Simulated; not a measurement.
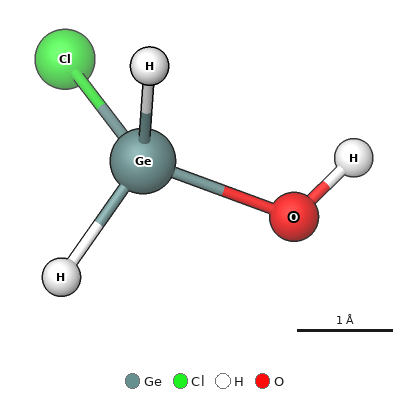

*The structure as given in the input (ball-and-stick view, seen at a tilt). Sticks mark near contacts.*

Bond lengths as drawn: Cl–Ge 2.17 Å, Ge–H 1.52 Å, Ge–O 1.75 Å and H–O 0.95 Å.

**GeH3ClO: molecular dynamics (part 1 of 4)**

The run: molecular dynamics of GeH3ClO. Method and program: RHF/def2-SVP.

It belongs to a series of runs on one base structure; here: dynamics from the start.

The input:
```yaml
crystal:
  periodic: [false, false, false]
  atoms:
    - { symbol: Ge, position_ang: [0.038077, -0.010197, 0.027952] }
    - { symbol: Cl, position_ang: [0.099699, 0.097032, 2.191843] }
    - { symbol: H, position_ang: [1.458814, -4.9e-05, -0.50427] }
    - { symbol: H, position_ang: [-0.829106, 1.153841, -0.43671] }
    - { symbol: O, position_ang: [-0.660386, -1.546131, -0.433326] }
    - { symbol: H, position_ang: [-1.497498, -1.783996, -0.064289] }
basis:
  gaussian: { orbitals: def2-SVP }
hamiltonian:
  xc: hf
md:
  timestep: 0.5
  n_steps: 500
  ensemble: nvt_langevin
  temperature: 500.0
  initial_velocities: maxwell_boltzmann
  seed: 212861
  friction: 0.02
```

Machine: 1 thread of Arm Neoverse V1, 24 GiB of memory available, shared host.

Command:
```bash
dft run input.yaml --threads 1 --pin off --max-ram 2048MiB --backend cpu --events-out ev --progress --plain --runs-dir out
```

Log:
```
Engine: dft, aarch64-unknown-linux-gnu
Functional definition: HF
  exchange = exact_x
  correlation = 0
813 factors; integrals over basis functions are off by at most 3.2e-4 eV
mean field evaluation 1: about -71048.4351 eV, gradient 3.4e1 eV
mean field evaluation 2: about -71048.4630 eV, gradient 3.4e1 eV
mean field evaluation 4: about -71050.8312 eV, gradient 2.2e0 eV
mean field evaluation 8: about -71050.8508 eV, gradient 6.6e-5 eV
mean field -71050.85075094 eV, -2611.0706051008 hartree, gradient 2.6e-5 eV, S^2 0.000000; 0 other end points of the search recorded, 0 dependent functions left out
the calculation of the forces begins
reference -71050.85075094 eV, -2611.0706051008 hartree; 30, 30 occupied and 49, 49 virtual orbitals, 813 factors
md step     0: t =     0.00 fs  T =   416.7 K  F+E_penalty+E_count = -71050.85075094 eV  E_kin = 0.323150 eV  (33 SCF iters)
these checks for a lower state are left out or cut short: starts, cluster_reference, orbital_swaps, neighbouring_geometries, increment
813 factors; integrals over basis functions are off by at most 3.2e-4 eV
mean field evaluation 16: about -71050.8468 eV, gradient 1.6e-3 eV
mean field -71050.84679333 eV, -2611.0704596610 hartree, gradient 2.2e-5 eV, S^2 0.000000; 0 other end points of the search recorded, 0 dependent functions left out
the calculation of the forces begins
reference -71050.84679333 eV, -2611.0704596610 hartree; 30, 30 occupied and 49, 49 virtual orbitals, 813 factors
md step     1: t =     0.50 fs  T =   415.2 K  F+E_penalty+E_count = -71050.84679333 eV  E_kin = 0.322016 eV  (35 SCF iters)
[... from here on the SCF iterations and repeated set-up lines of each step are left out, up to the last step ...]
md step     2: t =     1.00 fs  T =   392.9 K  F+E_penalty+E_count = -71050.83520555 eV  E_kin = 0.304685 eV  (34 SCF iters)
md step     3: t =     1.50 fs  T =   325.3 K  F+E_penalty+E_count = -71050.81774854 eV  E_kin = 0.252295 eV  (34 SCF iters)
md step     4: t =     2.00 fs  T =   304.3 K  F+E_penalty+E_count = -71050.79627171 eV  E_kin = 0.235974 eV  (35 SCF iters)
md step     5: t =     2.50 fs  T =   283.6 K  F+E_penalty+E_count = -71050.77235832 eV  E_kin = 0.219964 eV  (34 SCF iters)
md step     6: t =     3.00 fs  T =   251.9 K  F+E_penalty+E_count = -71050.74884123 eV  E_kin = 0.195332 eV  (35 SCF iters)
md step     7: t =     3.50 fs  T =   227.0 K  F+E_penalty+E_count = -71050.72995772 eV  E_kin = 0.176034 eV  (33 SCF iters)
md step     8: t =     4.00 fs  T =   206.0 K  F+E_penalty+E_count = -71050.72000191 eV  E_kin = 0.159750 eV  (34 SCF iters)
md step     9: t =     4.50 fs  T =   194.3 K  F+E_penalty+E_count = -71050.71635278 eV  E_kin = 0.150722 eV  (34 SCF iters)
md step    10: t =     5.00 fs  T =   223.1 K  F+E_penalty+E_count = -71050.71285260 eV  E_kin = 0.173011 eV  (35 SCF iters)
md step    11: t =     5.50 fs  T =   204.2 K  F+E_penalty+E_count = -71050.70887567 eV  E_kin = 0.158334 eV  (34 SCF iters)
md step    12: t =     6.00 fs  T =   201.2 K  F+E_penalty+E_count = -71050.70494737 eV  E_kin = 0.156042 eV  (34 SCF iters)
md step    13: t =     6.50 fs  T =   176.8 K  F+E_penalty+E_count = -71050.69936446 eV  E_kin = 0.137124 eV  (33 SCF iters)
md step    14: t =     7.00 fs  T =   197.2 K  F+E_penalty+E_count = -71050.69170529 eV  E_kin = 0.152950 eV  (33 SCF iters)
md step    15: t =     7.50 fs  T =   175.8 K  F+E_penalty+E_count = -71050.68096108 eV  E_kin = 0.136365 eV  (33 SCF iters)
md step    16: t =     8.00 fs  T =   142.2 K  F+E_penalty+E_count = -71050.66817531 eV  E_kin = 0.110281 eV  (36 SCF iters)
md step    17: t =     8.50 fs  T =   158.6 K  F+E_penalty+E_count = -71050.65502919 eV  E_kin = 0.122975 eV  (35 SCF iters)
md step    18: t =     9.00 fs  T =   137.9 K  F+E_penalty+E_count = -71050.64325532 eV  E_kin = 0.106973 eV  (36 SCF iters)
md step    19: t =     9.50 fs  T =   133.2 K  F+E_penalty+E_count = -71050.63453502 eV  E_kin = 0.103337 eV  (33 SCF iters)
md step    20: t =    10.00 fs  T =   125.5 K  F+E_penalty+E_count = -71050.62954812 eV  E_kin = 0.097318 eV  (34 SCF iters)
md step    21: t =    10.50 fs  T =   138.9 K  F+E_penalty+E_count = -71050.63197380 eV  E_kin = 0.107740 eV  (35 SCF iters)
md step    22: t =    11.00 fs  T =   197.8 K  F+E_penalty+E_count = -71050.64541447 eV  E_kin = 0.153397 eV  (34 SCF iters)
md step    23: t =    11.50 fs  T =   285.2 K  F+E_penalty+E_count = -71050.66668087 eV  E_kin = 0.221225 eV  (34 SCF iters)
md step    24: t =    12.00 fs  T =   329.9 K  F+E_penalty+E_count = -71050.68998808 eV  E_kin = 0.255839 eV  (34 SCF iters)
md step    25: t =    12.50 fs  T =   373.4 K  F+E_penalty+E_count = -71050.71259131 eV  E_kin = 0.289584 eV  (34 SCF iters)
md step    26: t =    13.00 fs  T =   388.8 K  F+E_penalty+E_count = -71050.73329516 eV  E_kin = 0.301573 eV  (33 SCF iters)
md step    27: t =    13.50 fs  T =   433.8 K  F+E_penalty+E_count = -71050.75078693 eV  E_kin = 0.336449 eV  (33 SCF iters)
md step    28: t =    14.00 fs  T =   460.1 K  F+E_penalty+E_count = -71050.76322797 eV  E_kin = 0.356841 eV  (32 SCF iters)
md step    29: t =    14.50 fs  T =   428.4 K  F+E_penalty+E_count = -71050.76820709 eV  E_kin = 0.332241 eV  (33 SCF iters)
md step    30: t =    15.00 fs  T =   448.5 K  F+E_penalty+E_count = -71050.76652867 eV  E_kin = 0.347870 eV  (34 SCF iters)
md step    31: t =    15.50 fs  T =   465.7 K  F+E_penalty+E_count = -71050.76176850 eV  E_kin = 0.361198 eV  (34 SCF iters)
md step    32: t =    16.00 fs  T =   432.1 K  F+E_penalty+E_count = -71050.75694725 eV  E_kin = 0.335108 eV  (34 SCF iters)
md step    33: t =    16.50 fs  T =   424.1 K  F+E_penalty+E_count = -71050.75330755 eV  E_kin = 0.328918 eV  (34 SCF iters)
md step    34: t =    17.00 fs  T =   425.7 K  F+E_penalty+E_count = -71050.74850889 eV  E_kin = 0.330153 eV  (35 SCF iters)
md step    35: t =    17.50 fs  T =   391.7 K  F+E_penalty+E_count = -71050.74265337 eV  E_kin = 0.303817 eV  (34 SCF iters)
md step    36: t =    18.00 fs  T =   377.3 K  F+E_penalty+E_count = -71050.73772840 eV  E_kin = 0.292653 eV  (34 SCF iters)
md step    37: t =    18.50 fs  T =   343.7 K  F+E_penalty+E_count = -71050.73264455 eV  E_kin = 0.266530 eV  (34 SCF iters)
md step    38: t =    19.00 fs  T =   384.1 K  F+E_penalty+E_count = -71050.73000044 eV  E_kin = 0.297869 eV  (34 SCF iters)
md step    39: t =    19.50 fs  T =   353.5 K  F+E_penalty+E_count = -71050.72851163 eV  E_kin = 0.274124 eV  (34 SCF iters)
md step    40: t =    20.00 fs  T =   365.8 K  F+E_penalty+E_count = -71050.72553475 eV  E_kin = 0.283694 eV  (34 SCF iters)
md step    41: t =    20.50 fs  T =   332.6 K  F+E_penalty+E_count = -71050.71867443 eV  E_kin = 0.257976 eV  (34 SCF iters)
md step    42: t =    21.00 fs  T =   380.2 K  F+E_penalty+E_count = -71050.70703124 eV  E_kin = 0.294875 eV  (34 SCF iters)
md step    43: t =    21.50 fs  T =   345.3 K  F+E_penalty+E_count = -71050.68743691 eV  E_kin = 0.267837 eV  (34 SCF iters)
md step    44: t =    22.00 fs  T =   343.3 K  F+E_penalty+E_count = -71050.65990805 eV  E_kin = 0.266246 eV  (34 SCF iters)
md step    45: t =    22.50 fs  T =   273.6 K  F+E_penalty+E_count = -71050.63245481 eV  E_kin = 0.212175 eV  (35 SCF iters)
md step    46: t =    23.00 fs  T =   243.7 K  F+E_penalty+E_count = -71050.61007737 eV  E_kin = 0.188966 eV  (33 SCF iters)
md step    47: t =    23.50 fs  T =   280.1 K  F+E_penalty+E_count = -71050.59209483 eV  E_kin = 0.217199 eV  (34 SCF iters)
md step    48: t =    24.00 fs  T =   255.2 K  F+E_penalty+E_count = -71050.58264620 eV  E_kin = 0.197918 eV  (34 SCF iters)
md step    49: t =    24.50 fs  T =   260.2 K  F+E_penalty+E_count = -71050.58188161 eV  E_kin = 0.201837 eV  (34 SCF iters)
md step    50: t =    25.00 fs  T =   264.4 K  F+E_penalty+E_count = -71050.58665289 eV  E_kin = 0.205026 eV  (34 SCF iters)
md step    51: t =    25.50 fs  T =   258.1 K  F+E_penalty+E_count = -71050.59515285 eV  E_kin = 0.200156 eV  (34 SCF iters)
md step    52: t =    26.00 fs  T =   284.4 K  F+E_penalty+E_count = -71050.60714764 eV  E_kin = 0.220573 eV  (35 SCF iters)
md step    53: t =    26.50 fs  T =   289.7 K  F+E_penalty+E_count = -71050.61974884 eV  E_kin = 0.224698 eV  (34 SCF iters)
md step    54: t =    27.00 fs  T =   326.2 K  F+E_penalty+E_count = -71050.63303800 eV  E_kin = 0.252986 eV  (34 SCF iters)
md step    55: t =    27.50 fs  T =   387.1 K  F+E_penalty+E_count = -71050.64786944 eV  E_kin = 0.300242 eV  (34 SCF iters)
md step    56: t =    28.00 fs  T =   429.0 K  F+E_penalty+E_count = -71050.65857419 eV  E_kin = 0.332687 eV  (35 SCF iters)
md step    57: t =    28.50 fs  T =   383.5 K  F+E_penalty+E_count = -71050.65968854 eV  E_kin = 0.297416 eV  (34 SCF iters)
md step    58: t =    29.00 fs  T =   434.3 K  F+E_penalty+E_count = -71050.65384692 eV  E_kin = 0.336820 eV  (35 SCF iters)
md step    59: t =    29.50 fs  T =   436.5 K  F+E_penalty+E_count = -71050.64271015 eV  E_kin = 0.338517 eV  (34 SCF iters)
md step    60: t =    30.00 fs  T =   407.4 K  F+E_penalty+E_count = -71050.63095164 eV  E_kin = 0.315942 eV  (35 SCF iters)
md step    61: t =    30.50 fs  T =   392.2 K  F+E_penalty+E_count = -71050.62433541 eV  E_kin = 0.304167 eV  (33 SCF iters)
md step    62: t =    31.00 fs  T =   476.6 K  F+E_penalty+E_count = -71050.62844122 eV  E_kin = 0.369594 eV  (34 SCF iters)
md step    63: t =    31.50 fs  T =   477.6 K  F+E_penalty+E_count = -71050.64495884 eV  E_kin = 0.370396 eV  (34 SCF iters)
md step    64: t =    32.00 fs  T =   478.4 K  F+E_penalty+E_count = -71050.66997738 eV  E_kin = 0.371049 eV  (34 SCF iters)
md step    65: t =    32.50 fs  T =   561.5 K  F+E_penalty+E_count = -71050.69698105 eV  E_kin = 0.435513 eV  (34 SCF iters)
md step    66: t =    33.00 fs  T =   596.7 K  F+E_penalty+E_count = -71050.71613030 eV  E_kin = 0.462762 eV  (34 SCF iters)
md step    67: t =    33.50 fs  T =   589.9 K  F+E_penalty+E_count = -71050.72445747 eV  E_kin = 0.457540 eV  (34 SCF iters)
md step    68: t =    34.00 fs  T =   567.2 K  F+E_penalty+E_count = -71050.72352900 eV  E_kin = 0.439931 eV  (34 SCF iters)
md step    69: t =    34.50 fs  T =   603.6 K  F+E_penalty+E_count = -71050.71308099 eV  E_kin = 0.468090 eV  (34 SCF iters)
md step    70: t =    35.00 fs  T =   570.9 K  F+E_penalty+E_count = -71050.69442244 eV  E_kin = 0.442743 eV  (34 SCF iters)
md step    71: t =    35.50 fs  T =   480.7 K  F+E_penalty+E_count = -71050.67063467 eV  E_kin = 0.372842 eV  (34 SCF iters)
md step    72: t =    36.00 fs  T =   509.8 K  F+E_penalty+E_count = -71050.64848390 eV  E_kin = 0.395405 eV  (35 SCF iters)
md step    73: t =    36.50 fs  T =   496.6 K  F+E_penalty+E_count = -71050.62772907 eV  E_kin = 0.385176 eV  (34 SCF iters)
md step    74: t =    37.00 fs  T =   476.2 K  F+E_penalty+E_count = -71050.60956090 eV  E_kin = 0.369309 eV  (35 SCF iters)
md step    75: t =    37.50 fs  T =   433.7 K  F+E_penalty+E_count = -71050.59814833 eV  E_kin = 0.336370 eV  (34 SCF iters)
md step    76: t =    38.00 fs  T =   402.9 K  F+E_penalty+E_count = -71050.58909822 eV  E_kin = 0.312456 eV  (35 SCF iters)
md step    77: t =    38.50 fs  T =   416.5 K  F+E_penalty+E_count = -71050.58254267 eV  E_kin = 0.323005 eV  (34 SCF iters)
md step    78: t =    39.00 fs  T =   445.6 K  F+E_penalty+E_count = -71050.58436136 eV  E_kin = 0.345616 eV  (34 SCF iters)
md step    79: t =    39.50 fs  T =   492.3 K  F+E_penalty+E_count = -71050.59320099 eV  E_kin = 0.381772 eV  (33 SCF iters)
md step    80: t =    40.00 fs  T =   482.0 K  F+E_penalty+E_count = -71050.60272592 eV  E_kin = 0.373787 eV  (34 SCF iters)
md step    81: t =    40.50 fs  T =   511.6 K  F+E_penalty+E_count = -71050.61012338 eV  E_kin = 0.396805 eV  (33 SCF iters)
md step    82: t =    41.00 fs  T =   584.7 K  F+E_penalty+E_count = -71050.61369102 eV  E_kin = 0.453448 eV  (34 SCF iters)
md step    83: t =    41.50 fs  T =   591.6 K  F+E_penalty+E_count = -71050.61114511 eV  E_kin = 0.458810 eV  (32 SCF iters)
md step    84: t =    42.00 fs  T =   562.8 K  F+E_penalty+E_count = -71050.59973467 eV  E_kin = 0.436502 eV  (34 SCF iters)
md step    85: t =    42.50 fs  T =   599.7 K  F+E_penalty+E_count = -71050.58100899 eV  E_kin = 0.465127 eV  (34 SCF iters)
md step    86: t =    43.00 fs  T =   546.5 K  F+E_penalty+E_count = -71050.55988100 eV  E_kin = 0.423850 eV  (35 SCF iters)
md step    87: t =    43.50 fs  T =   503.3 K  F+E_penalty+E_count = -71050.54168988 eV  E_kin = 0.390351 eV  (34 SCF iters)
md step    88: t =    44.00 fs  T =   499.9 K  F+E_penalty+E_count = -71050.53098218 eV  E_kin = 0.387741 eV  (34 SCF iters)
md step    89: t =    44.50 fs  T =   494.2 K  F+E_penalty+E_count = -71050.53079744 eV  E_kin = 0.383249 eV  (34 SCF iters)
md step    90: t =    45.00 fs  T =   507.3 K  F+E_penalty+E_count = -71050.53953271 eV  E_kin = 0.393462 eV  (34 SCF iters)
md step    91: t =    45.50 fs  T =   513.2 K  F+E_penalty+E_count = -71050.55285172 eV  E_kin = 0.397982 eV  (34 SCF iters)
md step    92: t =    46.00 fs  T =   525.7 K  F+E_penalty+E_count = -71050.56629035 eV  E_kin = 0.407705 eV  (34 SCF iters)
md step    93: t =    46.50 fs  T =   570.9 K  F+E_penalty+E_count = -71050.57791119 eV  E_kin = 0.442775 eV  (33 SCF iters)
md step    94: t =    47.00 fs  T =   576.8 K  F+E_penalty+E_count = -71050.58833376 eV  E_kin = 0.447364 eV  (33 SCF iters)
md step    95: t =    47.50 fs  T =   592.6 K  F+E_penalty+E_count = -71050.59745696 eV  E_kin = 0.459586 eV  (33 SCF iters)
md step    96: t =    48.00 fs  T =   552.2 K  F+E_penalty+E_count = -71050.60600334 eV  E_kin = 0.428300 eV  (34 SCF iters)
md step    97: t =    48.50 fs  T =   579.7 K  F+E_penalty+E_count = -71050.61817792 eV  E_kin = 0.449580 eV  (34 SCF iters)
md step    98: t =    49.00 fs  T =   630.2 K  F+E_penalty+E_count = -71050.63546830 eV  E_kin = 0.488724 eV  (34 SCF iters)
md step    99: t =    49.50 fs  T =   623.5 K  F+E_penalty+E_count = -71050.65303082 eV  E_kin = 0.483579 eV  (33 SCF iters)
md step   100: t =    50.00 fs  T =   610.5 K  F+E_penalty+E_count = -71050.66529806 eV  E_kin = 0.473452 eV  (34 SCF iters)
md step   101: t =    50.50 fs  T =   617.2 K  F+E_penalty+E_count = -71050.67015502 eV  E_kin = 0.478680 eV  (34 SCF iters)
md step   102: t =    51.00 fs  T =   675.6 K  F+E_penalty+E_count = -71050.67102888 eV  E_kin = 0.523999 eV  (35 SCF iters)
md step   103: t =    51.50 fs  T =   688.9 K  F+E_penalty+E_count = -71050.67600026 eV  E_kin = 0.534321 eV  (34 SCF iters)
md step   104: t =    52.00 fs  T =   707.0 K  F+E_penalty+E_count = -71050.68755782 eV  E_kin = 0.548358 eV  (34 SCF iters)
md step   105: t =    52.50 fs  T =   706.8 K  F+E_penalty+E_count = -71050.70581141 eV  E_kin = 0.548157 eV  (34 SCF iters)
md step   106: t =    53.00 fs  T =   732.4 K  F+E_penalty+E_count = -71050.72722544 eV  E_kin = 0.568008 eV  (35 SCF iters)
md step   107: t =    53.50 fs  T =   673.9 K  F+E_penalty+E_count = -71050.74426459 eV  E_kin = 0.522686 eV  (35 SCF iters)
md step   108: t =    54.00 fs  T =   714.9 K  F+E_penalty+E_count = -71050.75448550 eV  E_kin = 0.554461 eV  (34 SCF iters)
md step   109: t =    54.50 fs  T =   653.9 K  F+E_penalty+E_count = -71050.75907293 eV  E_kin = 0.507108 eV  (34 SCF iters)
md step   110: t =    55.00 fs  T =   659.1 K  F+E_penalty+E_count = -71050.75997759 eV  E_kin = 0.511181 eV  (34 SCF iters)
md step   111: t =    55.50 fs  T =   685.9 K  F+E_penalty+E_count = -71050.75777218 eV  E_kin = 0.531940 eV  (34 SCF iters)
md step   112: t =    56.00 fs  T =   677.3 K  F+E_penalty+E_count = -71050.75456239 eV  E_kin = 0.525263 eV  (34 SCF iters)
md step   113: t =    56.50 fs  T =   758.0 K  F+E_penalty+E_count = -71050.75175336 eV  E_kin = 0.587854 eV  (34 SCF iters)
md step   114: t =    57.00 fs  T =   764.7 K  F+E_penalty+E_count = -71050.74910998 eV  E_kin = 0.593106 eV  (34 SCF iters)
md step   115: t =    57.50 fs  T =   720.2 K  F+E_penalty+E_count = -71050.74696147 eV  E_kin = 0.558557 eV  (34 SCF iters)
md step   116: t =    58.00 fs  T =   727.3 K  F+E_penalty+E_count = -71050.74298773 eV  E_kin = 0.564069 eV  (34 SCF iters)
md step   117: t =    58.50 fs  T =   811.5 K  F+E_penalty+E_count = -71050.73529236 eV  E_kin = 0.629397 eV  (34 SCF iters)
md step   118: t =    59.00 fs  T =   786.5 K  F+E_penalty+E_count = -71050.72531688 eV  E_kin = 0.609947 eV  (34 SCF iters)
md step   119: t =    59.50 fs  T =   779.3 K  F+E_penalty+E_count = -71050.71434060 eV  E_kin = 0.604380 eV  (34 SCF iters)
md step   120: t =    60.00 fs  T =   864.5 K  F+E_penalty+E_count = -71050.70255454 eV  E_kin = 0.670510 eV  (34 SCF iters)
md step   121: t =    60.50 fs  T =   802.3 K  F+E_penalty+E_count = -71050.69227183 eV  E_kin = 0.622219 eV  (34 SCF iters)
md step   122: t =    61.00 fs  T =   815.8 K  F+E_penalty+E_count = -71050.68356357 eV  E_kin = 0.632731 eV  (33 SCF iters)
md step   123: t =    61.50 fs  T =   956.3 K  F+E_penalty+E_count = -71050.67337872 eV  E_kin = 0.741677 eV  (34 SCF iters)
md step   124: t =    62.00 fs  T =   909.0 K  F+E_penalty+E_count = -71050.66203892 eV  E_kin = 0.704992 eV  (34 SCF iters)
md step   125: t =    62.50 fs  T =   909.2 K  F+E_penalty+E_count = -71050.65190410 eV  E_kin = 0.705161 eV  (35 SCF iters)
md step   126: t =    63.00 fs  T =   886.4 K  F+E_penalty+E_count = -71050.64250225 eV  E_kin = 0.687455 eV  (34 SCF iters)
md step   127: t =    63.50 fs  T =   852.6 K  F+E_penalty+E_count = -71050.63542231 eV  E_kin = 0.661273 eV  (34 SCF iters)
md step   128: t =    64.00 fs  T =   869.7 K  F+E_penalty+E_count = -71050.62921365 eV  E_kin = 0.674492 eV  (35 SCF iters)
md step   129: t =    64.50 fs  T =   824.8 K  F+E_penalty+E_count = -71050.62177808 eV  E_kin = 0.639704 eV  (35 SCF iters)
md step   130: t =    65.00 fs  T =   789.9 K  F+E_penalty+E_count = -71050.61293930 eV  E_kin = 0.612614 eV  (35 SCF iters)
md step   131: t =    65.50 fs  T =   839.3 K  F+E_penalty+E_count = -71050.60328415 eV  E_kin = 0.650934 eV  (34 SCF iters)
md step   132: t =    66.00 fs  T =   823.5 K  F+E_penalty+E_count = -71050.59521515 eV  E_kin = 0.638637 eV  (34 SCF iters)
md step   133: t =    66.50 fs  T =   831.1 K  F+E_penalty+E_count = -71050.59319820 eV  E_kin = 0.644582 eV  (34 SCF iters)
md step   134: t =    67.00 fs  T =   798.9 K  F+E_penalty+E_count = -71050.60211096 eV  E_kin = 0.619618 eV  (34 SCF iters)
md step   135: t =    67.50 fs  T =   826.7 K  F+E_penalty+E_count = -71050.61930277 eV  E_kin = 0.641140 eV  (34 SCF iters)
md step   136: t =    68.00 fs  T =   910.6 K  F+E_penalty+E_count = -71050.63904294 eV  E_kin = 0.706244 eV  (34 SCF iters)
md step   137: t =    68.50 fs  T =   890.0 K  F+E_penalty+E_count = -71050.65609834 eV  E_kin = 0.690285 eV  (34 SCF iters)
md step   138: t =    69.00 fs  T =   890.3 K  F+E_penalty+E_count = -71050.66888623 eV  E_kin = 0.690497 eV  (35 SCF iters)
md step   139: t =    69.50 fs  T =   937.3 K  F+E_penalty+E_count = -71050.67801417 eV  E_kin = 0.726902 eV  (33 SCF iters)
md step   140: t =    70.00 fs  T =   884.2 K  F+E_penalty+E_count = -71050.68460206 eV  E_kin = 0.685785 eV  (34 SCF iters)
md step   141: t =    70.50 fs  T =   829.4 K  F+E_penalty+E_count = -71050.68958452 eV  E_kin = 0.643281 eV  (35 SCF iters)
md step   142: t =    71.00 fs  T =   858.0 K  F+E_penalty+E_count = -71050.69372270 eV  E_kin = 0.665469 eV  (34 SCF iters)
md step   143: t =    71.50 fs  T =   846.9 K  F+E_penalty+E_count = -71050.69526513 eV  E_kin = 0.656843 eV  (33 SCF iters)
md step   144: t =    72.00 fs  T =   907.6 K  F+E_penalty+E_count = -71050.69342243 eV  E_kin = 0.703919 eV  (33 SCF iters)
md step   145: t =    72.50 fs  T =   827.5 K  F+E_penalty+E_count = -71050.68834899 eV  E_kin = 0.641808 eV  (33 SCF iters)
md step   146: t =    73.00 fs  T =   751.3 K  F+E_penalty+E_count = -71050.68260064 eV  E_kin = 0.582717 eV  (33 SCF iters)
md step   147: t =    73.50 fs  T =   689.7 K  F+E_penalty+E_count = -71050.68035601 eV  E_kin = 0.534881 eV  (33 SCF iters)
md step   148: t =    74.00 fs  T =   739.0 K  F+E_penalty+E_count = -71050.68419613 eV  E_kin = 0.573101 eV  (34 SCF iters)
md step   149: t =    74.50 fs  T =   717.3 K  F+E_penalty+E_count = -71050.69311153 eV  E_kin = 0.556280 eV  (34 SCF iters)
md step   150: t =    75.00 fs  T =   758.5 K  F+E_penalty+E_count = -71050.70523743 eV  E_kin = 0.588271 eV  (33 SCF iters)
md step   151: t =    75.50 fs  T =   765.5 K  F+E_penalty+E_count = -71050.71791239 eV  E_kin = 0.593720 eV  (33 SCF iters)
md step   152: t =    76.00 fs  T =   814.3 K  F+E_penalty+E_count = -71050.72942592 eV  E_kin = 0.631537 eV  (33 SCF iters)
md step   153: t =    76.50 fs  T =   847.2 K  F+E_penalty+E_count = -71050.73550133 eV  E_kin = 0.657085 eV  (33 SCF iters)
```

Time and hardware: the run behind this (6 atoms in its input) took 10 min of wall time on one thread of Arm Neoverse V1. The machine was shared, and the program was a development build.
